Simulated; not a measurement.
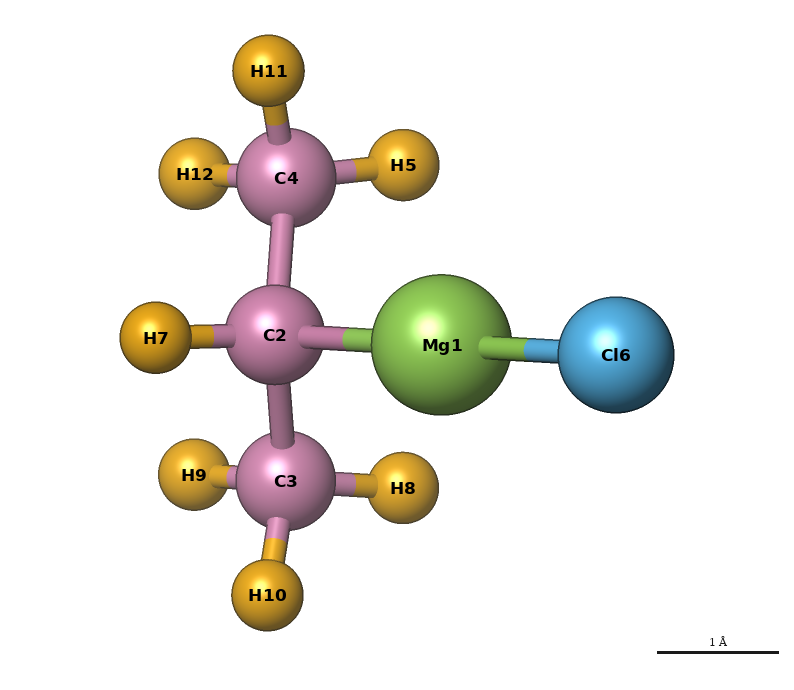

Orthographic view with a scale bar. The computed structure is the end point of a PBE0-D4/def2-TZVP optimisation.

Give an XYZ file in the frame of the picture: x to the right, y up, z towards the viewer, origin at the mean of the atomic positions.

```xyz
12
C3H7ClMg
Mg   1.04  -0.10   1.84
C   -0.34  -0.01   0.25
C   -0.25  -1.22  -0.67
C   -0.25   1.29  -0.54
H    0.72   1.39  -1.04
Cl   2.49  -0.18   3.49
H   -1.33  -0.04   0.74
H    0.72  -1.28  -1.18
H   -1.01  -1.17  -1.47
H   -0.40  -2.17  -0.15
H   -0.39   2.18   0.08
H   -1.01   1.32  -1.34
```

The PBE0-D4/def2-TZVP run behind this (12 atoms in its input) needed 23 s of wall time on 8 threads (processor not recorded). The program was a development build.
